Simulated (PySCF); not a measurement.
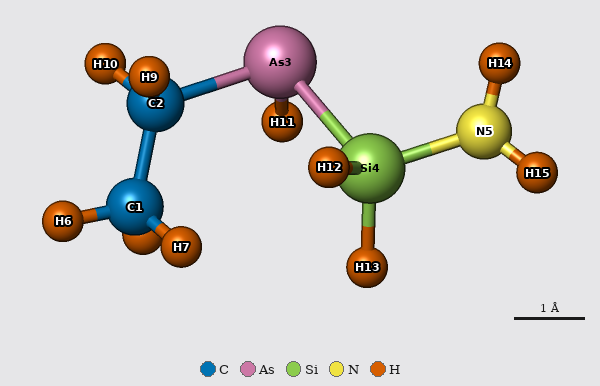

Fig. 1: The input geometry (ball-and-stick view, seen at a tilt; atoms are numbered from 1 in the order of the input).

## C2H10AsNSi: NMR shielding calculation

C2H10AsNSi, SMILES CC[AsH][SiH2]N, computed with GIAO PBE0/pcSseg-1 NMR shielding, non-relativistic, IEF-PCM tetrahydrofuran (PySCF 2.14.0).

The geometry comes from this level: PBE0-D3(BJ)/def2-SVP. It belongs to a series of runs on one base structure; here: solvent tetrahydrofuran. Figures and captions count atoms from 1; the log counts them from 0 in places.

**Input file**
```
{"job": {"kind": "nmr", "xc": "PBE0", "basis": "pcSseg-1", "solvent": "tetrahydrofuran", "pop": false}, "charge": 0, "multiplicity": 1}
C     -1.975663    -0.869584     0.021048
C     -1.646135     0.570805    -0.326663
As     0.035432     0.901587    -1.329947
Si     1.486279    -0.355069     0.050339
N      3.090134     0.036061    -0.469430
H     -2.949770    -0.942056     0.532947
H     -1.222057    -1.312241     0.691475
H     -2.024891    -1.500701    -0.879916
H     -1.568040     1.191080     0.581210
H     -2.444980     1.020121    -0.938002
H     -0.146649    -0.227014    -2.341077
H      1.120678     0.020710     1.463910
H      1.347389    -1.841304    -0.044444
H      3.346110     1.005022    -0.621469
H      3.882871    -0.506120    -0.145087
```

The first line tells a small driver script what to run in PySCF; the rest is the geometry in Å.

Launched with:
```bash
OMP_NUM_THREADS=1 python <driver script> task.json out
```

**The program's output**
```
coarse grid: 53944 points
cycle   1  E = -2661.5009495627  dE = -7.161e-01  |g| = 7.942e-01  |ddm| = 3.434e+00
cycle   2  E = -2661.4707274863  dE =  3.022e-02  |g| = 7.415e-01  |ddm| = 8.789e-01
cycle   3  E = -2661.5549546073  dE = -8.423e-02  |g| = 1.566e-01  |ddm| = 6.270e-01
cycle   4  E = -2661.5602013499  dE = -5.247e-03  |g| = 3.105e-02  |ddm| = 1.414e-01
cycle   5  E = -2661.5603285963  dE = -1.272e-04  |g| = 7.075e-03  |ddm| = 2.266e-02
cycle   6  E = -2661.5603396393  dE = -1.104e-05  |g| = 1.611e-03  |ddm| = 8.566e-03
cycle   7  E = -2661.5603402811  dE = -6.418e-07  |g| = 5.886e-04  |ddm| = 1.913e-03
final grid: 112128 points
cycle   8  E = -2661.5603054625  dE = -9.070e-09  |g| = 7.453e-04  |ddm| = 1.928e-03
cycle   9  E = -2661.5603053629  dE =  9.960e-08  |g| = 9.845e-04  |ddm| = 1.389e-03
cycle  10  E = -2661.5603055974  dE = -2.345e-07  |g| = 6.202e-05  |ddm| = 7.709e-04
cycle  11  E = -2661.5603055983  dE = -8.886e-10  |g| = 8.377e-06  |ddm| = 6.396e-05
```

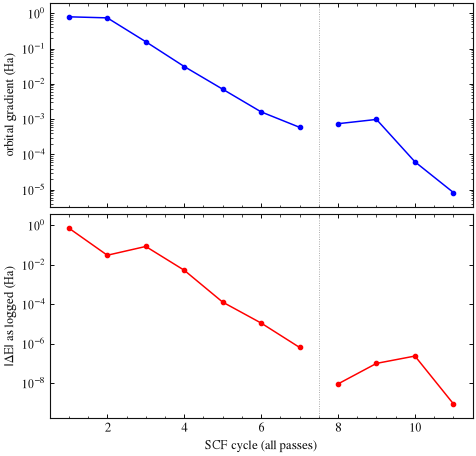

Fig. 2: Convergence of the self-consistent field: orbital gradient and size of the energy change against the SCF cycle. The dotted line marks the change from a coarse to the final integration grid. The first 7 cycles use a coarse grid, the final grid takes over at cycle 8, and the field converges after 11 cycles in all.

```
converged SCF energy = -2661.5603055983

GIAO shielding tensors (ppm)
atom      isotropic    diamagn.    paramagn.     s11        s22        s33       span
  0 C      163.366     247.781     -84.415    147.291    158.008    184.798     37.508
  1 C      169.430     247.827     -78.397    161.831    166.109    180.351     18.521
  2 As    1681.285    2879.312   -1198.027   1494.363   1563.198   1986.294    491.931
  3 Si     377.923     879.146    -501.224    320.817    363.780    449.171    128.354
  4 N      261.121     315.888     -54.768    221.519    261.969    299.875     78.357
  5 H       29.754      27.865       1.889     24.387     26.494     38.380     13.992
  6 H       30.249      31.118      -0.869     24.985     30.633     35.128     10.143
  7 H       30.183      29.973       0.210     25.940     28.789     35.819      9.878
  8 H       29.991      30.902      -0.912     24.659     28.220     37.092     12.433
  9 H       29.716      29.415       0.301     23.113     28.321     37.714     14.601
 10 H       28.573      30.839      -2.266     22.396     24.496     38.828     16.432
 11 H       26.066      30.184      -4.118     21.289     26.059     30.849      9.559
 12 H       25.937      29.713      -3.776     21.996     25.739     30.074      8.078
 13 H       30.941      29.804       1.137     22.594     28.734     41.495     18.902
 14 H       30.677      27.774       2.903     22.328     25.913     43.790     21.462
```

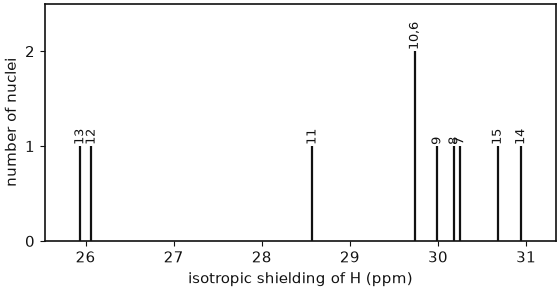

Fig. 3: Isotropic shieldings of the hydrogen nuclei in this fixed geometry, labelled by atom number; shielding grows to the right, so chemical shift grows to the left. The least shielded is H13 (25.9 ppm), the most shielded H14 (30.9 ppm).

**Summary**

```tsv
quantity	value
outcome	converged
total energy	−2661.560306 hartree
HOMO	−6.77 eV
LUMO	0.26 eV
dipole moment	1.14 D
isotropic shielding, C	163.4 to 169.4 ppm
isotropic shielding, As	1681.3 ppm
isotropic shielding, Si	377.9 ppm
isotropic shielding, N	261.1 ppm
isotropic shielding, H	25.9 to 30.9 ppm
hardware	1 CPU thread, shared host
wall time	16 s
peak memory	0.94 GiB
```

**Remarks**

Spin–orbit coupling is left out, which matters for the heavy atoms.
